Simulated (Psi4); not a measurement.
## Single-point calculation, with input and output: SiN₃H₆F

The run: single-point calculation of SiN₃H₆F. Method and program: PBE/def2-SVPD, RKS (Psi4 1.11).

The geometry comes from this level: PBE0-D4/def2-TZVP.

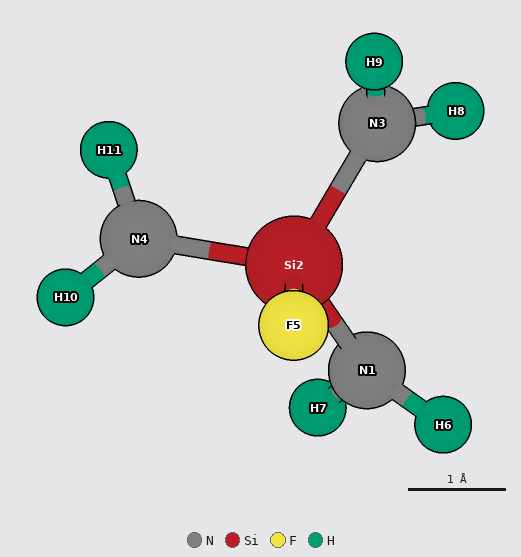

Fig. 1: The structure as given in the input (ball-and-stick view, seen at a tilt; atoms are numbered from 1 in the order of the input).

The input (run.py)
```python
import psi4

psi4.set_memory(1600000000)
psi4.set_num_threads(1)
psi4.core.set_output_file('run.log', False)

m = psi4.geometry("""
N     -1.479800    -0.660900    -0.004000
Si    -0.084200     0.307600    -0.010500
N      0.807100     0.058700     1.413100
N      0.866600    -0.030000    -1.376600
F     -0.528500     1.851400    -0.074200
H     -2.324300    -0.402500     0.476200
H     -1.639700    -1.321400    -0.743700
H      0.498800    -0.611200     2.095100
H      1.441800     0.739500     1.792200
H      0.704000     0.387500    -2.276400
H      1.803600    -0.375800    -1.270400
symmetry c1
""")

psi4.set_options({
    'basis': 'def2-SVPD',
    'scf_type': 'df',
    'guess': 'sapgau',
})

result, w = psi4.energy('pbe', molecule=m, return_wfn=True)
print('E =', round(result, 9))
```

Machine: 1 thread of AMD EPYC (Zen 5), 16 GiB of memory available, shared host.

Launch command:
```bash
python run.py
```

The program's output
```
=> Loading Basis Set <=

    Name: DEF2-SVPD
    Role: ORBITAL
    Keyword: BASIS

         ---------------------------------------------------------
                                   SCF
                              RKS Reference
                        1 Threads,   1525 MiB Core
         ---------------------------------------------------------

  ==> Geometry <==

    Molecular point group: c1
    Full point group: C1

    Geometry (in Angstrom), charge = 0, multiplicity = 1:

       Center              X                  Y                   Z               Mass
    ------------   -----------------  -----------------  -----------------  -----------------
         N           -1.383062305957    -1.011629054004     0.008361880926    14.003074004430
         SI           0.012537694043    -0.043129054004     0.001861880926    27.976926534650
         N            0.903837694043    -0.292029054004     1.425461880926    14.003074004430
         N            0.963337694043    -0.380729054004    -1.364238119074    14.003074004430
         F           -0.431762305957     1.500670945996    -0.061838119074    18.998403162730
         H           -2.227562305957    -0.753229054004     0.488561880926     1.007825032230
         H           -1.542962305957    -1.672129054004    -0.731338119074     1.007825032230
         H            0.595537694043    -0.961929054004     2.107461880926     1.007825032230
         H            1.538537694043     0.388770945996     1.804561880926     1.007825032230
         H            0.800737694043     0.036770945996    -2.264038119074     1.007825032230
         H            1.900337694043    -0.726529054004    -1.258038119074     1.007825032230

  Running in c1 symmetry.

  Rotational constants: A =      0.12533  B =      0.12495  C =      0.12081 [cm^-1]
  Rotational constants: A =   3757.19049  B =   3745.85269  C =   3621.79905 [MHz]
  Nuclear repulsion =  263.976186331759664

  Charge       = 0
  Multiplicity = 1
  Electrons    = 50
  Nalpha       = 25
  Nbeta        = 25

  ==> Algorithm <==

  SCF Algorithm Type is DF.
  DIIS enabled.
  MOM disabled.
  Fractional occupation disabled.
  Guess Type is SAPGAU.
  Energy threshold   = 1.00e-06
  Density threshold  = 1.00e-06
  Integral threshold = 1.00e-12

  ==> Primary Basis <==

  Basis Set: DEF2-SVPD
    Blend: DEF2-SVPD
    Number of shells: 67
    Number of basis functions: 155
    Number of Cartesian functions: 165
    Spherical Harmonics?: true
    Max angular momentum: 2

  ==> DFT Potential <==

   => LibXC <=

    Version 7.1.2

   => Composite Functional: PBE <=

    PBE GGA Exchange-Correlation Functional

    Deriv               =              1
    GGA                 =           TRUE
    Meta                =          FALSE

    Exchange Hybrid     =          FALSE
    MP2 Hybrid          =          FALSE

   => Exchange Functionals <=

    1.0000     XC_GGA_X_PBE

   => Correlation Functionals <=

    1.0000     XC_GGA_C_PBE

   => LibXC Density Thresholds  <==

    XC_GGA_C_PBE:  1.00E-12
    XC_GGA_X_PBE:  1.00E-15

   => Molecular Quadrature <=

    Radial Scheme          =       TREUTLER
    Pruning Scheme         =           NONE
    Nuclear Scheme         =       TREUTLER

    Blocking Scheme        =         OCTREE
    BS radius alpha        =              1
    Pruning alpha          =              1
    Radial Points          =             75
    Spherical Points       =            302
    Total Points           =         237683
    Total Blocks           =           1806
    Max Points             =            256
    Max Functions          =            153
    Weights Tolerance      =       1.00E-15

   => Loading Basis Set <=

    Name: (DEF2-SVPD AUX)
    Role: JKFIT
    Keyword: DF_BASIS_SCF

   => Loading Basis Set <=

    Name: SAP_HELFEM_LARGE
    Role: ORBITAL
    Keyword: SAPGAU_BASIS

  ==> Integral Setup <==

  DFHelper Memory: AOs need 0.104 GiB; user supplied 0.247 GiB.
  SCF_SUBTYPE=INCORE selected. In-core MEM_DF algorithm will be used.
  Using in-core AOs.

  ==> MemDFJK: Density-Fitted J/K Matrices <==

    J tasked:                   Yes
    K tasked:                    No
    wK tasked:                   No
    Memory [MiB]:               252
    Algorithm:                 Core
    Schwarz Cutoff:           1E-12
    Mask sparsity (%):       0.3580
    Fitting Condition:        1E-10

   => Auxiliary Basis Set <=

  Basis Set: (DEF2-SVPD AUX)
    Blend: DEF2-UNIVERSAL-JKFIT
    Number of shells: 174
    Number of basis functions: 544
    Number of Cartesian functions: 647
    Spherical Harmonics?: true
    Max angular momentum: 4

  Cached 100.0% of DFT collocation blocks in 0.871 [GiB].

  Minimum eigenvalue in the overlap matrix is 1.3719619605E-04.
  Reciprocal condition number of the overlap matrix is 1.4915744825E-05.
    Using symmetric orthogonalization.

  ==> Pre-Iterations <==

   -------------------------------------------------------
    Irrep   Nso     Nmo     Nalpha   Nbeta   Ndocc  Nsocc
   -------------------------------------------------------
     A        155     155      25      25      25       0
   -------------------------------------------------------
    Total     155     155      25      25      25       0
   -------------------------------------------------------

  ==> Iterations <==

                           Total Energy        Delta E     RMS |[F,P]|

   @DF-RKS iter   1:  -555.72043635878708   -5.55720e+02   8.81713e-03 ADIIS/DIIS
   @DF-RKS iter   2:  -552.56962170243594    3.15081e+00   1.73557e-02 ADIIS/DIIS
   @DF-RKS iter   3:  -556.64586198469874   -4.07624e+00   9.97482e-04 ADIIS/DIIS
   @DF-RKS iter   4:  -556.64369875965633    2.16323e-03   1.21165e-03 ADIIS/DIIS
   @DF-RKS iter   5:  -556.65621845721921   -1.25197e-02   2.19652e-04 ADIIS/DIIS
   @DF-RKS iter   6:  -556.65660820937501   -3.89752e-04   5.69068e-05 DIIS
   @DF-RKS iter   7:  -556.65664506068549   -3.68513e-05   1.47592e-05 DIIS
   @DF-RKS iter   8:  -556.65664745441620   -2.39373e-06   2.23112e-06 DIIS
   @DF-RKS iter   9:  -556.65664750932615   -5.49099e-08   5.13497e-07 DIIS
  Energy and wave function converged.

  ==> Post-Iterations <==

   Electrons on quadrature grid:
      Ntotal   =   49.9999883073 ; deviation = -1.169e-05

    Orbital Energies [Eh]
    ---------------------

    Doubly Occupied:

       1A    -65.455396     2A    -24.235226     3A    -13.971553
       4A    -13.971414     5A    -13.971322     6A     -5.091476
       7A     -3.508722     8A     -3.505690     9A     -3.505660
      10A     -1.042125    11A     -0.779552    12A     -0.750315
      13A     -0.750180    14A     -0.491189    15A     -0.448036
      16A     -0.447702    17A     -0.443151    18A     -0.392600
      19A     -0.385002    20A     -0.384793    21A     -0.335533
      22A     -0.335410    23A     -0.225240    24A     -0.224576
      25A     -0.224127

    Virtual:

      26A     -0.013505    27A      0.030799    28A      0.031048
      29A      0.067237    30A      0.070744    31A      0.071191
      32A      0.075312    33A      0.103468    34A      0.103658
      35A      0.104774    36A      0.137493    37A      0.145119
      38A      0.145570    39A      0.166962    40A      0.168306
      41A      0.168861    42A      0.186675    43A      0.192495
      44A      0.202302    45A      0.203377    46A      0.221566
      47A      0.263085    48A      0.263131    49A      0.276693
      50A      0.277163    51A      0.291855    52A      0.306058
      53A      0.307340    54A      0.331026    55A      0.331407
      56A      0.337340    57A      0.349597    58A      0.359123
      59A      0.359613    60A      0.389476    61A      0.389772
      62A      0.399681    63A      0.408321    64A      0.420080
      65A      0.434231    66A      0.435535    67A      0.459590
      68A      0.464794    69A      0.467008    70A      0.499171
      71A      0.499583    72A      0.501032    73A      0.535348
      74A      0.536201    75A      0.551663    76A      0.563238
      77A      0.563834    78A      0.604199    79A      0.652267
      80A      0.653745    81A      0.662572    82A      0.680792
      83A      0.707797    84A      0.709903    85A      0.772355
      86A      0.773657    87A      0.792263    88A      0.830121
      89A      0.831769    90A      0.880022    91A      0.916843
      92A      0.918169    93A      0.946522    94A      0.956765
      95A      0.958641    96A      1.013855    97A      1.014395
      98A      1.016445    99A      1.057370   100A      1.058422
     101A      1.090247   102A      1.098542   103A      1.100203
     104A      1.221279   105A      1.292274   106A      1.292770
     107A      1.336159   108A      1.463461   109A      1.467163
     110A      1.503247   111A      1.555054   112A      1.556964
     113A      1.574510   114A      1.642418   115A      1.645643
     116A      1.723379   117A      1.738855   118A      1.777648
     119A      1.779512   120A      1.795453   121A      1.826579
     122A      1.827733   123A      1.918918   124A      1.922406
     125A      1.974536   126A      1.990042   127A      2.036085
     128A      2.038187   129A      2.096215   130A      2.151712
     131A      2.170133   132A      2.172693   133A      2.307789
     134A      2.310248   135A      2.313252   136A      2.528781
     137A      2.567692   138A      2.570635   139A      2.597639
     140A      2.627488   141A      2.628604   142A      2.759025
     143A      2.837572   144A      2.839805   145A      3.185635
     146A      3.196380   147A      3.197594   148A      3.281737
     149A      3.282389   150A      3.327561   151A      3.328193
     152A      3.413544   153A      3.415098   154A      3.420378
     155A      3.533382

    Final Occupation by Irrep:
              A
    DOCC [    25 ]
    NA   [    25 ]
    NB   [    25 ]

  @DF-RKS Final Energy:  -556.65664750932615

   => Energetics <=

    Nuclear Repulsion Energy =            263.9761863317596635
    One-Electron Energy =               -1293.0589467200638865
    Two-Electron Energy =                 526.4590146311822991
    DFT Exchange-Correlation Energy =     -54.0329017522042463
    Empirical Dispersion Energy =           0.0000000000000000
    VV10 Nonlocal Energy =                  0.0000000000000000
    Total Energy =                       -556.6566475093261488

Computation Completed

Properties will be evaluated at   0.000000,   0.000000,   0.000000 [a0]

Properties computed using the SCF density matrix

 Multipole Moments:

 ------------------------------------------------------------------------------------
     Multipole            Electronic (a.u.)      Nuclear  (a.u.)        Total (a.u.)
 ------------------------------------------------------------------------------------

 L = 1.  Multiply by 2.5417464519 to convert [e a0] to [Debye]
 Dipole X            :         -1.2492271            1.4042266            0.1549995
 Dipole Y            :          4.3496613           -4.8693569           -0.5196956
 Dipole Z            :         -0.1751881            0.1961423            0.0209542
 Magnitude           :                                                    0.5427223

 ------------------------------------------------------------------------------------

	total time  =          8 seconds =       0.13 minutes
```

Standard output
```
E = -556.656647509
```

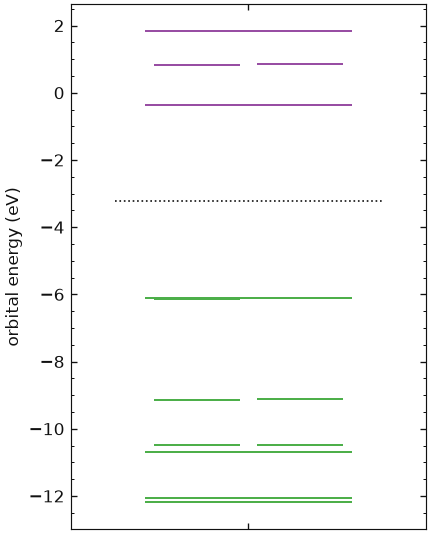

Fig. 2: Orbital energies near the frontier; the dotted line parts filled from empty levels, and levels within 0.02 eV of each other stand side by side. Highest filled −6.10 eV, lowest empty −0.37 eV, 5.73 eV apart.

Key numbers

- outcome: converged
- total energy: −556.656648 hartree
- basis functions: 155
- HOMO: −6.10 eV
- LUMO: −0.37 eV
- dipole moment: 1.38 D
- wall time: 8.1 s
- peak memory: 1.2 GiB
